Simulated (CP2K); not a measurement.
# CH3AlO (SMILES [CH3][Al]=[O]): GFN1-xTB

Aim: the vertical ionisation energy of CH3AlO at GFN1-xTB, from 2 runs. 

The calculation is run with CP2K 2026.2.

4 further runs of the same task are left out: 4 set aside as unsound or not needed.

## (1) The structure to begin with

CH3AlO: 6 atoms, total charge 0, spin state singlet. SMILES: `[CH3][Al]=[O]`. The shape is that of a PBE0-D4/def2-TZVP optimisation.

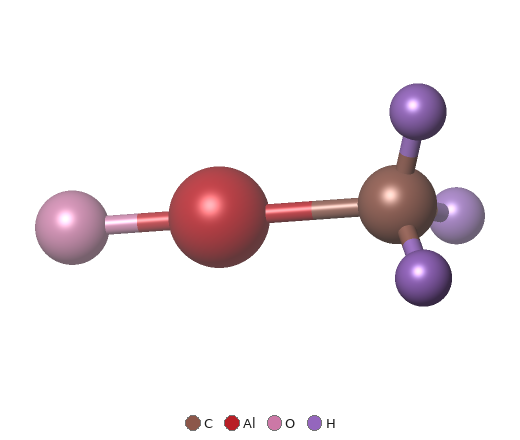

The structure, seen from a chosen angle (carbon brown, aluminium red, oxygen pink, hydrogen purple).

## (2) A single-point energy at GFN1-xTB

File calc.inp:

```
&FORCE_EVAL
  METHOD Quickstep
  &DFT
    &QS
      METHOD XTB
      EPS_DEFAULT 1.0E-10
      &XTB
        GFN_TYPE 1
        CHECK_ATOMIC_CHARGES F
      &END
    &END
    &POISSON
      PERIODIC NONE
      POISSON_SOLVER ANALYTIC
    &END
    &SCF
      SCF_GUESS ATOMIC
      EPS_SCF 1.0E-06
      MAX_SCF 100
      ADDED_MOS 8
      &DIAGONALIZATION
        ALGORITHM STANDARD
      &END
      &MIXING
        METHOD BROYDEN_MIXING
        ALPHA 0.2
        NBUFFER 8
      &END
    &END
    &PRINT
      &MOMENTS
        PERIODIC F
        REFERENCE COM
        MAX_MOMENT 1
      &END
      &MO ON
        ENERGIES T
        OCCUPATION_NUMBERS T
        NDIGITS 6
        &EACH
          QS_SCF 0
        &END
        ADD_LAST NUMERIC
      &END
      &HIRSHFELD OFF
      &END
    &END
  &END
  &SUBSYS
    &CELL
      ABC 13 13.4 12.6
      PERIODIC NONE
    &END
    &COORD
      SCALED T
      C    0.45949615   0.55461194   0.48028571
      Al   0.54481923   0.45464179   0.54757937
      O    0.61520385   0.37218657   0.60310317
      H    0.49624231   0.62781343   0.48437302
      H    0.38479615   0.55929104   0.51966667
      H    0.44681154   0.53604478   0.39689683
    &END
  &END
&END

&GLOBAL
  PROJECT_NAME calc
  RUN_TYPE ENERGY
  PRINT_LEVEL MEDIUM
&END
```

The run is started by

```bash
$ OMP_NUM_THREADS=1 cp2k.psmp calc.inp > calc.out
```

Standard output:

```text
CP2K| version string:                                       CP2K version 2026.2
[...]
 GLOBAL| Method name                                                        CP2K
[...]
 GLOBAL| Run type                                                         ENERGY
[...]
                             - Atoms:                                          6
[...]
                             - Spherical basis functions:                     23
[...]
 Number of electrons:                                                         16
[...]
     1 NoMix/Diag. 0.20E+00    0.0     1.70006398        -9.3894987174 -9.39E+00
[...]
    47 Broy./Diag. 0.20E+00    0.0     0.00000089        -9.7253991281  5.86E-07
  *** SCF run converged in    47 steps ***
[...]
 TB_DIPOLE| Moment [Debye]         -2.90662162       3.50991598      -2.22226283
 TB_DIPOLE| Derivative [a.u.]       0.00000000       0.00000000       0.00000000
[...]
 ENERGY| Total FORCE_EVAL ( QS ) energy [hartree]             -9.725399128146389
[...]
```

It took 1.4 s on 1 thread of Intel Xeon Platinum 8259CL at 2.50GHz (Skylake/Cascade Lake), shared host; peak memory 0.22 GiB.

## (3) The doublet cation

File run.inp:

```
&GLOBAL
    PROJECT run
    RUN_TYPE ENERGY
    PRINT_LEVEL MEDIUM
&END GLOBAL
&FORCE_EVAL
    METHOD QUICKSTEP
    &DFT
        CHARGE 1
        MULTIPLICITY 2
        LSD T
        &QS
            METHOD XTB
            EPS_DEFAULT 1.0E-10
            &XTB
                GFN_TYPE 1
                CHECK_ATOMIC_CHARGES F
            &END XTB
        &END QS
        &POISSON
            PERIODIC NONE
            POISSON_SOLVER ANALYTIC
        &END POISSON
        &SCF
            SCF_GUESS ATOMIC
            EPS_SCF 1.0E-06
            MAX_SCF 100
            ADDED_MOS 8
            &DIAGONALIZATION
                ALGORITHM STANDARD
            &END DIAGONALIZATION
            &MIXING
                METHOD BROYDEN_MIXING
                ALPHA 0.2
                NBUFFER 8
            &END MIXING
        &END SCF
        &PRINT
            &MOMENTS
                PERIODIC F
                REFERENCE COM
                MAX_MOMENT 1
            &END MOMENTS
            &MO ON
                ENERGIES T
                OCCUPATION_NUMBERS T
                NDIGITS 6
                &EACH
                    QS_SCF 0
                &END EACH
                ADD_LAST NUMERIC
            &END MO
            &HIRSHFELD OFF
            &END HIRSHFELD
        &END PRINT
    &END DFT
    &SUBSYS
        &CELL
            ABC 13 13.4 12.6
            PERIODIC NONE
        &END CELL
        &COORD
            SCALED T
            C    0.45949615   0.55461194   0.48028571
            Al   0.54481923   0.45464179   0.54757937
            O    0.61520385   0.37218657   0.60310317
            H    0.49624231   0.62781343   0.48437302
            H    0.38479615   0.55929104   0.51966667
            H    0.44681154   0.53604478   0.39689683
        &END COORD
    &END SUBSYS
&END FORCE_EVAL
```

The run is started by

```bash
$ OMP_NUM_THREADS=1 cp2k.psmp run.inp > run.out
```

Standard output:

```text
CP2K| version string:                                       CP2K version 2026.2
[...]
 GLOBAL| Method name                                                        CP2K
[...]
 GLOBAL| Run type                                                         ENERGY
[...]
                             - Atoms:                                          6
[...]
                             - Spherical basis functions:                     23
[...]
 Number of electrons:                                                          8
[...]
     1 NoMix/Diag. 0.20E+00    0.0     1.07309313        -8.6043744312 -8.60E+00
[...]
    34 Broy./Diag. 0.20E+00    0.0     0.00000064        -9.1345877879 -2.83E-06
  *** SCF run converged in    34 steps ***
[...]
 TB_DIPOLE| Moment [Debye]         -4.17217304       5.03818924      -3.18955425
 TB_DIPOLE| Derivative [a.u.]       0.00000000       0.00000000       0.00000000
[...]
 ENERGY| Total FORCE_EVAL ( QS ) energy [hartree]             -9.134587787891737
[...]
```

Run time: 1.3 s. Hardware: 1 thread of Intel Xeon Platinum 8259CL at 2.50GHz (Skylake/Cascade Lake), shared host; peak memory 0.22 GiB.

## (4) Results

Level: GFN1-xTB.

```
                                                 quantity         value
                             singlet CH3AlO: total energy   -9.72540 Eh
singlet CH3AlO: dipole moment (from atomic charges alone)        5.07 D
                              singlet CH3AlO: HOMO energy     -12.33 eV
                              singlet CH3AlO: LUMO energy      -7.60 eV
                            singlet CH3AlO: HOMO–LUMO gap       4.73 eV
                        singlet CH3AlO: dispersion energy  -3.17 kJ/mol
                             doublet cation: total energy   -9.13459 Eh
       doublet cation: HOMO energy (highest over α and β)     -19.82 eV
        doublet cation: LUMO energy (lowest over α and β)     -19.82 eV
                        doublet cation: dispersion energy  -3.17 kJ/mol
       vertical ionisation energy (to the doublet cation)     16.077 eV
```

The vertical ionisation energy comes to 16.08 eV (371 kcal/mol). No empirical shift is applied, and without it xTB methods put this difference several eV too high. The dipole (singlet CH3AlO) comes from point charges on the atoms alone, without atomic dipoles, so it is partial.
